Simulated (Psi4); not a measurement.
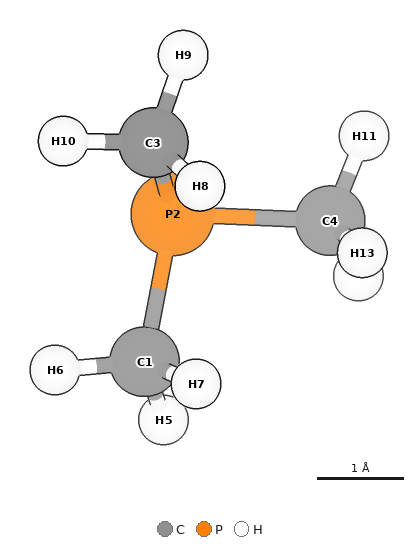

The input geometry (ball-and-stick view, seen at a tilt; atoms are numbered from 1 in the order of the input).

# Single-point calculation of C3H9P

The run: single-point calculation of C3H9P, SMILES CP(C)C. Method and program: PBE0/def2-SVPD, RKS (Psi4 1.11).

The geometry comes from this level: GFN2-xTB.

The input (c3h9p.dat)
```
memory 1600 mb

molecule mol {
  C     -0.509560     1.418050    -0.580630
  P      0.670130    -0.007830    -0.684720
  C      1.185620    -0.042190     1.095420
  C     -0.577180    -1.377100    -0.616120
  H     -1.035580     1.515010    -1.528390
  H      0.053620     2.332610    -0.405360
  H     -1.232410     1.277360     0.222340
  H      0.322970     0.002540     1.759770
  H      1.743620    -0.956940     1.286070
  H      1.839240     0.804980     1.292380
  H     -0.056590    -2.328740    -0.528620
  H     -1.149500    -1.382750    -1.540920
  H     -1.254380    -1.255000     0.228780
  units angstrom
  symmetry c1
}

set basis def2-SVPD
set scf_type df
set soscf true

energy("pbe0")
```

Run on 1 thread of Intel Xeon (Granite Rapids), 192 GiB of memory available, shared host.

Launched with:
```bash
psi4 c3h9p.dat c3h9p.out -n 1
```

The program's output
```
Psi4 1.11 release

   => Loading Basis Set <=

    Name: DEF2-SVPD
    Role: ORBITAL
    Keyword: BASIS

         ---------------------------------------------------------
                                   SCF
                              RKS Reference
                        1 Threads,   1525 MiB Core
         ---------------------------------------------------------

  ==> Geometry <==

    Molecular point group: c1
    Full point group: C1

    Geometry (in Angstrom), charge = 0, multiplicity = 1:

       Center              X                  Y                   Z               Mass
    ------------   -----------------  -----------------  -----------------  -----------------
         C           -0.787924203166     1.421314727946    -0.296162321137    12.000000000000
         P            0.391765796834    -0.004565272054    -0.400252321137    30.973761998420
         C            0.907255796834    -0.038925272054     1.379887678863    12.000000000000
         C           -0.855544203166    -1.373835272054    -0.331652321137    12.000000000000
         H           -1.313944203166     1.518274727946    -1.243922321137     1.007825032230
         H           -0.224744203166     2.335874727946    -0.120892321137     1.007825032230
         H           -1.510774203166     1.280624727946     0.506807678863     1.007825032230
         H            0.044605796834     0.005804727946     2.044237678863     1.007825032230
         H            1.465255796834    -0.953675272054     1.570537678863     1.007825032230
         H            1.560875796834     0.808244727946     1.576847678863     1.007825032230
         H           -0.334954203166    -2.325475272054    -0.244152321137     1.007825032230
         H           -1.427864203166    -1.379485272054    -1.256452321137     1.007825032230
         H           -1.532744203166    -1.251735272054     0.513247678863     1.007825032230

  Running in c1 symmetry.

  Rotational constants: A =      0.19324  B =      0.19316  C =      0.12599 [cm^-1]
  Rotational constants: A =   5793.20972  B =   5790.82141  C =   3777.04619 [MHz]
  Nuclear repulsion =  177.672636121964985

  Charge       = 0
  Multiplicity = 1
  Electrons    = 42
  Nalpha       = 21
  Nbeta        = 21

  ==> Algorithm <==

  SCF Algorithm Type is DF.
  DIIS enabled.
  MOM disabled.
  Fractional occupation disabled.
  Guess Type is SAD.
  Energy threshold   = 1.00e-06
  Density threshold  = 1.00e-06
  Integral threshold = 1.00e-12

  ==> Primary Basis <==

  Basis Set: DEF2-SVPD
    Blend: DEF2-SVPD
    Number of shells: 70
    Number of basis functions: 156
    Number of Cartesian functions: 164
    Spherical Harmonics?: true
    Max angular momentum: 2

  ==> DFT Potential <==

   => LibXC <=

    Version 7.1.2

   => Composite Functional: PBE0 <=

    PBE0 Hyb-GGA Exchange-Correlation Functional

    Deriv               =              1
    GGA                 =           TRUE
    Meta                =          FALSE

    Exchange Hybrid     =           TRUE
    MP2 Hybrid          =          FALSE

   => Exchange Functionals <=

    0.7500   Perdew, Burke & Ernzerhof

   => Exact (HF) Exchange <=

    0.2500               HF

   => Correlation Functionals <=

    1.0000   Perdew, Burke & Ernzerhof

   => LibXC Density Thresholds  <==

    XC_HYB_GGA_XC_PBEH:  1.00E-15

   => Molecular Quadrature <=

    Radial Scheme          =       TREUTLER
    Pruning Scheme         =           NONE
    Nuclear Scheme         =       TREUTLER

    Blocking Scheme        =         OCTREE
    BS radius alpha        =              1
    Pruning alpha          =              1
    Radial Points          =             75
    Spherical Points       =            302
    Total Points           =         278424
    Total Blocks           =           2097
    Max Points             =            256
    Max Functions          =            156
    Weights Tolerance      =       1.00E-15

   => Loading Basis Set <=

    Name: (DEF2-SVPD AUX)
    Role: JKFIT
    Keyword: DF_BASIS_SCF

  ==> Integral Setup <==

  DFHelper Memory: AOs need 0.100 GiB; user supplied 0.100 GiB.
  SCF_SUBTYPE=INCORE selected. In-core MEM_DF algorithm will be used.
  Using in-core AOs.

  ==> MemDFJK: Density-Fitted J/K Matrices <==

    J tasked:                   Yes
    K tasked:                   Yes
    wK tasked:                   No
    Memory [MiB]:               102
    Algorithm:                 Core
    Schwarz Cutoff:           1E-12
    Mask sparsity (%):       0.2630
    Fitting Condition:        1E-10

   => Auxiliary Basis Set <=

  Basis Set: (DEF2-SVPD AUX)
    Blend: DEF2-UNIVERSAL-JKFIT
    Number of shells: 167
    Number of basis functions: 515
    Number of Cartesian functions: 602
    Spherical Harmonics?: true
    Max angular momentum: 4

  Cached 50.0% of DFT collocation blocks in 0.547 [GiB].

  Minimum eigenvalue in the overlap matrix is 1.7882362017E-04.
  Reciprocal condition number of the overlap matrix is 1.6837134813E-05.
    Using symmetric orthogonalization.

  ==> Pre-Iterations <==

  SCF Guess: Superposition of Atomic Densities via on-the-fly atomic UHF (no occupation information).

   -------------------------
    Irrep   Nso     Nmo
   -------------------------
     A        156     156
   -------------------------
    Total     156     156
   -------------------------

  ==> Iterations <==

                           Total Energy        Delta E     RMS |[F,P]|

   @DF-RKS iter SAD:  -460.01842123271371   -4.60018e+02   0.00000e+00
   @DF-RKS iter   1:  -460.21860936122772   -2.00188e-01   5.68191e-03 ADIIS/DIIS
   @DF-RKS iter   2:  -460.07814442237770    1.40465e-01   6.25740e-03 ADIIS/DIIS
   @DF-RKS iter   3:  -460.62573820328049   -5.47594e-01   4.35482e-04 SOKS, nmicro=5
   @DF-RKS iter   4:  -460.62869674037000   -2.95854e-03   4.50950e-06 SOKS, nmicro=5
   @DF-RKS iter   5:  -460.62869733615139   -5.95781e-07   3.35283e-08 SOKS, nmicro=conv
  Energy and wave function converged.

  ==> Post-Iterations <==

   Electrons on quadrature grid:
      Ntotal   =   41.9999023534 ; deviation = -9.765e-05

    Orbital Energies [Eh]
    ---------------------

    Doubly Occupied:

       1A    -77.192436     2A    -10.227933     3A    -10.227910
       4A    -10.227843     5A     -6.599043     6A     -4.739625
       7A     -4.739624     8A     -4.734603     9A     -0.779421
      10A     -0.702700    11A     -0.702626    12A     -0.541004
      13A     -0.453960    14A     -0.439752    15A     -0.439719
      16A     -0.411271    17A     -0.411239    18A     -0.397906
      19A     -0.334247    20A     -0.334206    21A     -0.236397

    Virtual:

      22A      0.029067    23A      0.040641    24A      0.040673
      25A      0.076953    26A      0.091532    27A      0.092807
      28A      0.092858    29A      0.105566    30A      0.105624
      31A      0.137179    32A      0.138697    33A      0.138732
      34A      0.157351    35A      0.158562    36A      0.158603
      37A      0.177661    38A      0.177700    39A      0.199464
      40A      0.227331    41A      0.229179    42A      0.229217
      43A      0.258029    44A      0.277666    45A      0.282602
      46A      0.282618    47A      0.302190    48A      0.302239
      49A      0.321698    50A      0.339183    51A      0.339231
      52A      0.346031    53A      0.369111    54A      0.369171
      55A      0.371935    56A      0.371970    57A      0.380089
      58A      0.380161    59A      0.380597    60A      0.402069
      61A      0.414176    62A      0.430259    63A      0.433410
      64A      0.442585    65A      0.442591    66A      0.458833
      67A      0.458887    68A      0.464510    69A      0.464565
      70A      0.477729    71A      0.495536    72A      0.495598
      73A      0.500902    74A      0.524227    75A      0.524278
      76A      0.556281    77A      0.556350    78A      0.563887
      79A      0.582414    80A      0.590442    81A      0.590491
      82A      0.640585    83A      0.640663    84A      0.715082
      85A      0.727786    86A      0.790863    87A      0.807341
      88A      0.807381    89A      0.842554    90A      0.871138
      91A      0.871169    92A      0.897435    93A      0.937106
      94A      0.937171    95A      0.950660    96A      0.958271
      97A      0.958402    98A      0.993466    99A      1.012908
     100A      1.040844   101A      1.040882   102A      1.069845
     103A      1.069947   104A      1.118681   105A      1.162980
     106A      1.163225   107A      1.203068   108A      1.203206
     109A      1.232902   110A      1.257993   111A      1.266531
     112A      1.266689   113A      1.362925   114A      1.363059
     115A      1.593368   116A      1.593556   117A      1.624291
     118A      1.624420   119A      1.648386   120A      1.728255
     121A      1.738800   122A      1.757170   123A      1.757279
     124A      1.877041   125A      1.896825   126A      1.897132
     127A      1.948652   128A      1.948773   129A      1.968749
     130A      1.994978   131A      2.042045   132A      2.042339
     133A      2.057912   134A      2.087450   135A      2.113445
     136A      2.113667   137A      2.180135   138A      2.180240
     139A      2.333770   140A      2.367178   141A      2.367419
     142A      2.526840   143A      2.527173   144A      2.537646
     145A      2.564558   146A      2.564720   147A      2.586383
     148A      2.807781   149A      2.855190   150A      2.855413
     151A      3.068671   152A      3.108204   153A      3.108470
     154A      3.139584   155A      3.139878   156A      3.145775

    Final Occupation by Irrep:
              A
    DOCC [    21 ]
    NA   [    21 ]
    NB   [    21 ]

  @DF-RKS Final Energy:  -460.62869733615139

   => Energetics <=

    Nuclear Repulsion Energy =            177.6726361219649846
    One-Electron Energy =                -983.9355459994193325
    Two-Electron Energy =                 377.8870163903990829
    DFT Exchange-Correlation Energy =     -32.2528038490961038
    Empirical Dispersion Energy =           0.0000000000000000
    VV10 Nonlocal Energy =                  0.0000000000000000
    Total Energy =                       -460.6286973361513901

Computation Completed

Properties will be evaluated at   0.000000,   0.000000,   0.000000 [a0]

Properties computed using the SCF density matrix

 Multipole Moments:

 ------------------------------------------------------------------------------------
     Multipole            Electronic (a.u.)      Nuclear  (a.u.)        Total (a.u.)
 ------------------------------------------------------------------------------------

 L = 1.  Multiply by 2.5417464519 to convert [e a0] to [Debye]
 Dipole X            :          3.0792276           -3.4299975           -0.3507700
 Dipole Y            :         -0.0363269            0.0402485            0.0039215
 Dipole Z            :         -3.1472444            3.5052766            0.3580322
 Magnitude           :                                                    0.5012405

 ------------------------------------------------------------------------------------

	total time  =         23 seconds =       0.38 minutes

    Psi4 run time: 0:00:22.71
```

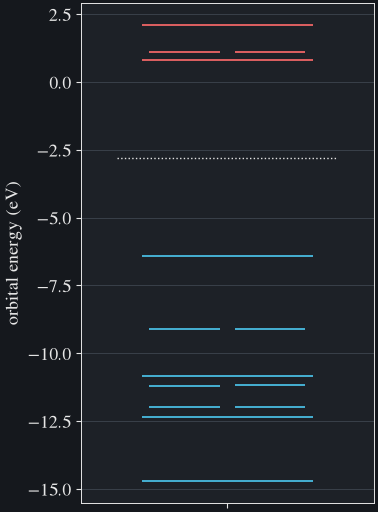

Orbital energies near the frontier; the dotted line parts filled from empty levels, and levels within 0.02 eV of each other stand side by side. Highest filled −6.43 eV, lowest empty 0.79 eV, 7.22 eV apart.

Key numbers

| quantity | value |
| --- | --- |
| outcome | converged |
| total energy | −460.628697 hartree |
| basis functions | 156 |
| HOMO | −6.43 eV |
| LUMO | 0.79 eV |
| dipole moment | 1.27 D |
| wall time | 24 s |
| peak memory | 0.88 GiB |
